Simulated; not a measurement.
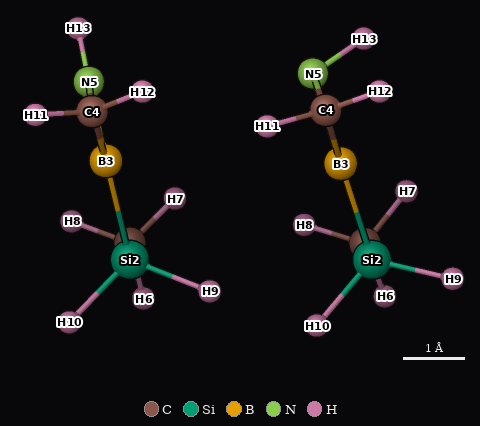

Two geometries of C₂H₈BNSi, drawn at one scale. One is the start of a relaxation, the other its converged end. Style: ball-and-stick. Shown from a free direction.

Computed with RKS PBE0-D4/def2-mTZVP. Settings: no spin polarisation; force threshold 0.015 eV/Å; at most 40 steps.

> Which one is relaxed?

The left one is the relaxed one. The run was meant to prepare an end point of a later path (torsion) calculation, from a guessed geometry; whether the relaxed structure still is that end point isn't judged here. The atom that moves furthest after the best rigid fit is an H atom (0.79 Å). By element the largest moves are H 0.79 Å, N 0.30 Å, B 0.15 Å, C 0.13 Å, Si 0.04 Å. Among the contacts that change: B–N 1.571 → 1.347 Å, B–C 1.661 → 1.577 Å, C–Si 1.803 → 1.883 Å, B–Si 1.916 → 1.993 Å. Among the angles between lasting bonds that change: B–N–H 105.9° → 156.2°, C–N–H 111.8° → 135.5°, H–C–H 128.6° → 113.6°. Over 15 accepted moves (16 points after the start) the energy falls by 131.4 kJ/mol. The largest force component goes from 4.1 to 0.0082 eV/Å. The line search rejected the trial step at point 10 of the run, counted from 0. The forces were under the threshold at step 9 (counted from 0), but the run went on from there. Cost: 78 s on 2 threads of Intel(R) Xeon(R) Platinum 8259CL CPU @ 2.50GHz (Skylake/Cascade Lake), on a shared host, peak memory 0.29 GiB.
